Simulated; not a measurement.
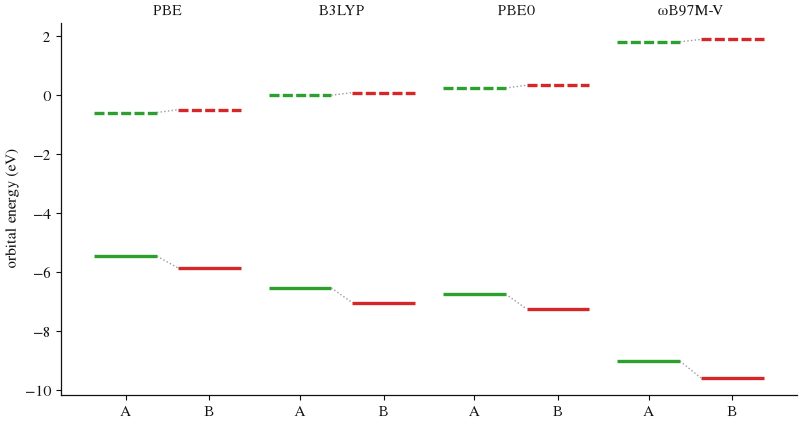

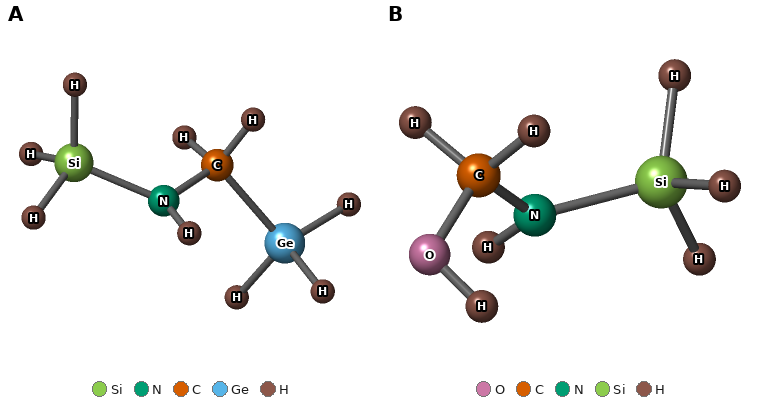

One change: A, CH₉GeNSi (SMILES [SiH3]N[CH2][GeH3]), becomes B, CH₇NOSi (SMILES OCN[SiH3]). GeH₃ on C is replaced by OH. HOMO (solid) and LUMO (dashed) computed in def2-TZVPP at PBE0-D4/def2-TZVP geometries, both minima by their frequencies, gas phase. Empty levels above zero depend strongly on the basis.

> What does the change do to HOMO and LUMO?

PBE: the HOMO falls by 0.40 eV, the LUMO rises by 0.10 eV, and the separation goes from 4.87 to 5.36 eV. B3LYP: the HOMO falls by 0.50 eV, the LUMO rises by 0.09 eV, and the separation goes from 6.54 to 7.12 eV. PBE0: the HOMO falls by 0.51 eV, the LUMO rises by 0.10 eV, and the separation goes from 6.98 to 7.59 eV. ωB97M-V: the HOMO falls by 0.57 eV, the LUMO rises by 0.08 eV, and the separation goes from 10.83 to 11.48 eV.

> Do the functionals agree on the effect?

They agree on the direction for both levels; the HOMO shift lies between −0.57 and −0.40 eV and the LUMO shift between 0.08 and 0.10 eV, while the separations themselves differ by up to 6.1 eV between functionals.

Note: one conformer of each flexible molecule.
